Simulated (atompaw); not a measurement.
**Pseudopotential generation for cerium: PAW (atompaw), PBE**

Task: generate the file, and judge it by its logarithmic derivatives, its ghosts and its cutoff.

Program: atompaw 4.2.0.5. Reference atom: PBE, scalar-relativistic, spherical and spin-unpolarised. All values are calculated.

4 further runs of the same task are left out: 3 that didn't finish, 1 set aside as unsound or not needed.

### Step 1. Starting point

The settings as typed:

```
element                 : cerium (Ce, Z = 58)
type                    : PAW
frozen core             : [Kr] 4d10
valence charge          : 12
reference configuration : 4f1 5s2 5p6 5d1 6s1 6p0 (charge +1)
partial waves           : 5s (bound): rc 2.68 bohr; 6s (bound): rc 2.94 bohr; 5p (bound): rc 2.50 bohr; 6p (bound, empty): rc 2.94 bohr; 5d (bound): rc 2.94 bohr; 5d channel at 0.3 Ry: rc 2.94 bohr; 4f (bound): rc 0.98 bohr; 4f channel at 1.25 Ry: rc 0.98 bohr
local potential         : bessel scheme, radius 2.54 bohr
core correction         : smooth core density matched at 2.14 bohr
augmentation charge     : sinc compensation charge, radius 2.44 bohr; PAW radius 2.94 bohr; waves and projectors: custom polynom vanderbiltortho
```

The nodes and maxima of the atom's own shells, from an earlier all-electron run, set the scale for the radii.

All-electron outer shells of the reference configuration (PBE, scalar-relativistic, ld1.x):

| shell | level (eV) | outermost node (bohr) | outermost maximum (bohr) |
| --- | --- | --- | --- |
| 4p | -216.98 | 0.33 | 0.62 |
| 4d | -116.41 | 0.31 | 0.66 |
| 5s | -46.49 | 0.75 | 1.37 |
| 5p | -29.11 | 0.81 | 1.55 |
| 4f | -11.28 | – | 0.71 |
| 5d | -8.56 | 0.92 | 2.12 |
| 6s | -8.49 | 1.81 | 3.54 |
| 6p | -5.46 | 2.12 | 4.38 |

### Step 2. Generation

Ce.input reads:

```
Ce 58
GGA-PBE scalarrelativistic loggrid 2001 logderivrange -5 5 251
6 6 5 4 0 0
6 0 1
6 1 0
5 2 1
4 3 1
0 0 0
c
c
c
c
v
v
c
c
c
v
v
c
c
v
v
3
2.94 2.44 2.54 2.14
n
n
y
0.3
n
y
1.25
n
custom polynom vanderbiltortho sinc
bessel
2.68
2.94
2.50
2.94
2.94
2.94
0.98
0.98
PWSCFOUT
UPFDX 0.0125d0 UPFXMIN -7.d0 UPFZMESH 58.d0
END
```

Run with:

```console
$ atompaw < Ce.input > Ce.log
```

What the program wrote to the file Ce (summary file):

```text
 Completed calculations for Ce (AE)

 Exchange-correlation type: GGA, Perdew-Burke-Ernzerhof

 Radial integration grid is logarithmic 
 r0 =   1.1590330E-04 h =   6.7223912E-03   n =      2001 rmax =   8.0000000E+01

 Scalar relativistic calculation

 AEatom converged in  34 iterations
   nz     =  58.00
   delta  =       1.496843155102E-14

 All Electron Orbital energies:         
  n  l      occupancy      energy
  1  0      2.0000000E+00 -2.9603202E+03
  2  0      2.0000000E+00 -4.7435456E+02
  3  0      2.0000000E+00 -1.0248683E+02
  4  0      2.0000000E+00 -2.1085183E+01
  5  0      2.0000000E+00 -3.4172583E+00
  6  0      1.0000000E+00 -6.2402234E-01
  2  1      6.0000000E+00 -4.2486054E+02
  3  1      6.0000000E+00 -8.6748271E+01
  4  1      6.0000000E+00 -1.5948111E+01
  5  1      6.0000000E+00 -2.1398761E+00
  6  1      0.0000000E+00 -4.0114078E-01
  3  2      1.0000000E+01 -6.4399510E+01
  4  2      1.0000000E+01 -8.5557330E+00
  5  2      1.0000000E+00 -6.2938643E-01
  4  3      1.0000000E+00 -8.2940733E-01

 Total energy
   Total                    :   -17720.46688917224674

 ---
 Completed calculations for Ce (SC)

 Exchange-correlation type: GGA, Perdew-Burke-Ernzerhof

 Radial integration grid is logarithmic 
 r0 =   1.1590330E-04 h =   6.7223912E-03   n =      2001 rmax =   8.0000000E+01

 Scalar relativistic calculation

 SCatom converged in   5 iterations
   nz     =  58.00
   delta  =       1.107047208892E-14

 Valence Electron Orbital energies:         
  n  l      occupancy      energy
   5  0      2.0000000E+00 -3.4172583E+00
   6  0      1.0000000E+00 -6.2402234E-01
   5  1      6.0000000E+00 -2.1398761E+00
   6  1      0.0000000E+00 -4.0114078E-01
   5  2      1.0000000E+00 -6.2938643E-01
   4  3      1.0000000E+00 -8.2940733E-01

 Total energy
   Total                    :   -17720.46688914210972
   Valence                  :     -481.15310598524263

 PAW parameters: 
       lmax =            3
         rc =    2.9484944515167446     
        irc =         1510
   rc_shape =    2.4425915568927326     
    rc_vloc =    2.5431305249980958     
    rc_core =    2.1496986964410230     
   Vloc: truncated form - Vps(r)=A.sin(qr)/r for r<rc
   Projector type: polynomial pseudization + Vanderbilt ortho.
   Sinc^2 compensation charge shape zeroed at   2.4426E+00

 Number of basis functions     8
 No.   n  nodes  l      Energy         Cp coeff         Occ
  1    5    4    0   -0.3417258E+01 -0.2900103E+00  0.2000000E+01
  2    6    5    0   -0.6240223E+00  0.1760020E+02  0.1000000E+01
  3    5    3    1   -0.2139876E+01  0.1103337E+01  0.6000000E+01
  4    6    4    1   -0.4011408E+00  0.4948298E+02  0.0000000E+00
  5    5    2    2   -0.6293864E+00  0.1384178E+03  0.1000000E+01
  6  999    3    2    0.3000000E+00  0.5206742E+00  0.0000000E+00
  7    4    0    3   -0.8294073E+00 -0.5452550E+00  0.1000000E+01
  8  999    1    3    0.1250000E+01 -0.1446964E+01  0.0000000E+00

 Eigenvalues of overlap operator (in the basis of projectors):
    1        1.57083074E-02
    2        5.82978902E-01
    3        8.78541777E-01
    4        1.53442665E+00
    5        1.52981846E+01
    6        1.62316326E+01
    7        7.33819524E+01
    8        1.65655664E+02

 Orbital leakage outside PAW augmentation regions
   orb  is_core?  %out_of_sphere
   1 0    T           0.00
   2 0    T           0.00
   3 0    T           0.00
   4 0    T           0.00
   5 0    F           1.06
   6 0    F          80.24
   2 1    T          -0.00
   3 1    T           0.00
   4 1    T           0.00
   5 1    F           4.21
   6 1    F          92.18
   3 2    T           0.00
   4 2    T           0.00
   5 2    F          35.16
   4 3    F           1.63

 Summary of PAW energies
   Total valence energy     :   -481.15310499654151
   Smooth energy            :     48.78092070235155
   One center               :   -529.93402569889304
   Smooth kinetic           :     29.52542928515259
   Vloc energy              :     18.60207515256596
   Smooth exch-corr         :    -10.45222380228916
   One-center xc            :   -407.65511195566665
```

Run time: 9.4 s. Hardware: 1 thread, shared host.

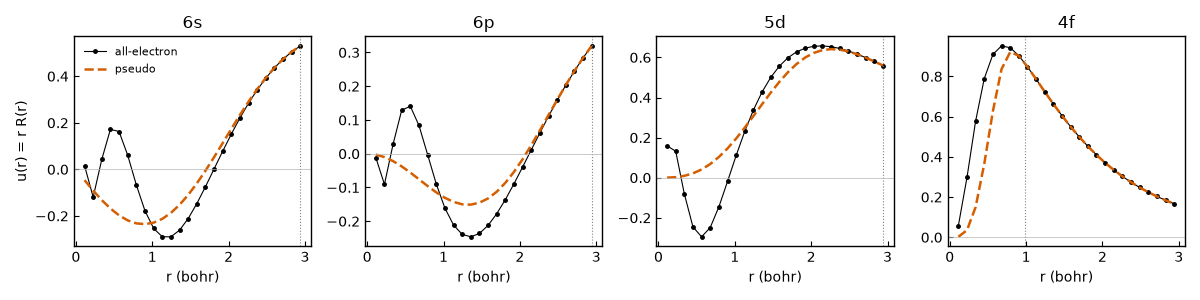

All-electron and pseudo partial waves (6s, 6p, 5d, 4f), with the matching radii dotted. The curves join 26 sampled radii, too few to resolve the innermost nodes.

### Step 3. Scattering by logarithmic derivatives

Taken from the files of the generation run. The phase is arctan(r·u′/u) with u = r·R, unwrapped, with energies in Ry. A pole is an energy at which the radial function vanishes at the test radius. The pseudo phase is shifted by a multiple of π to meet the all-electron one at the reference energy. Levels narrower than the energy grid can be missing from the poles. The last column is the largest difference on the grid between −1 and +1 Ry.

| channel | radius (bohr) | reference (Ry) | poles AE | poles PS | window around the reference with phases within 0.05 rad (Ry) | largest difference near zero (rad) |
| --- | --- | --- | --- | --- | --- | --- |
| s | 2.95 | -0.62 | -3.32, 2.57 | -3.32, 2.36 | below 3.4 | 0.008 |
| p | 2.95 | -0.40 | -1.90, 3.83 | -1.90, 3.89 | the whole range | 0.009 |
| d | 2.95 | -0.63 | 0.22 | 0.22 | the whole range | 0.000 |
| f | 2.95 | -0.83 | -0.77, 2.90 | -0.77, 2.93 | below 4.5 | 0.001 |

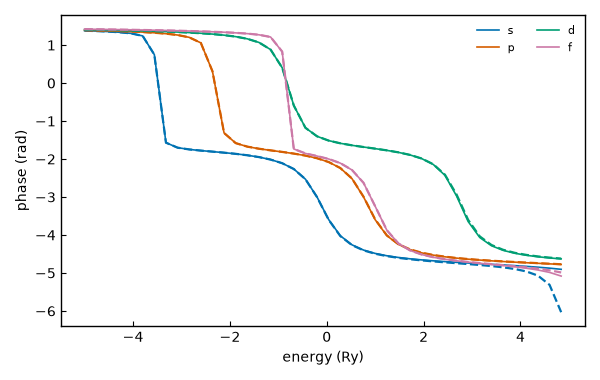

All-electron (solid) and pseudo (dashed) phases against energy.

### Step 4. Cutoff and ghost test in a Bessel basis

This step uses the generator's waves and projectors in a separate script. Basis: spherical Bessel functions vanishing at 20 bohr, q² up to the cutoff; potential fixed at the reference.

All-electron valence levels (Ry): 5s -3.4173, 6s -0.6240, 5p -2.1399, 6p -0.4011, 5d -0.6294, 4f -0.8294. The lowest levels of each channel (Ry) by cutoff; the last column sums, over occupied levels, occupation times the distance from the level at 400 Ry. A positive value at high cutoff is not a bound level.

```
cutoff (Ry)     s #1     s #2     p #1     p #2     d #1     f #1  Σ f·Δε (mRy)
          8  -3.4165  -0.6238  -2.1168  -0.4008  -0.6254  -0.0913         881.9
         15  -3.4172  -0.6240  -2.1392  -0.4011  -0.6291  -0.0929         740.9
         25  -3.4173  -0.6240  -2.1398  -0.4011  -0.6294  -0.0943         735.4
         35  -3.4173  -0.6240  -2.1399  -0.4011  -0.6294  -0.0961         733.3
         50  -3.4173  -0.6240  -2.1399  -0.4011  -0.6294  -0.1067         722.7
         70  -3.4173  -0.6240  -2.1399  -0.4011  -0.6294  -0.4317         397.6
        100  -3.4173  -0.6240  -2.1399  -0.4011  -0.6294  -0.8003          29.0
        120  -3.4173  -0.6240  -2.1399  -0.4011  -0.6294  -0.8221           7.3
        180  -3.4173  -0.6240  -2.1399  -0.4011  -0.6294  -0.8268           2.6
        200  -3.4173  -0.6240  -2.1399  -0.4011  -0.6294  -0.8285           0.9
        260  -3.4173  -0.6240  -2.1399  -0.4011  -0.6294  -0.8290           0.4
        400  -3.4173  -0.6240  -2.1399  -0.4011  -0.6294  -0.8294           0.0
```

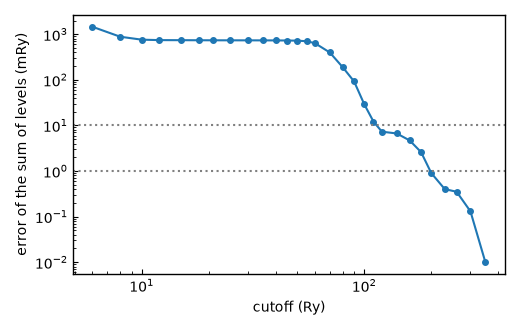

Occupation-weighted error of the valence levels against the cutoff; the dotted lines mark 10 and 1 mRy.

The sum stays within 10 mRy from 120 Ry and within 1 mRy from 200 Ry. The sum leaves out empty levels, which can need more. Ghost test: no level below the all-electron spectrum of its channel (s, p, d, f tested).

### Step 5. Summary of results

```
                                                quantity                                              value
               cutoffs for 10 and 1 mRy, occupied levels                                  120 Ry and 200 Ry
                                            bound ghosts                                         none found
largest phase difference near zero energy, channels read                                          0.009 rad
         lowest eigenvalue of the overlap (Bessel basis)                                          0.710 (p)
        share of valence orbitals outside the PAW sphere  5s 1 %, 6s 80 %, 5p 4 %, 6p 92 %, 5d 35 %, 4f 2 %
                                                UPF file                                            written
```

**Reading.** The potential is hard: the looser tolerance needs 120 Ry. The slowest occupied level is 4f: taken alone it needs 200 Ry to come within 1 mRy, against 12 Ry for 5p. No bound ghost shows below the valence levels. Near zero energy the phases of the channels with partial waves agree within 0.009 rad. These are tests on the free atom; a crystal test is still owed.
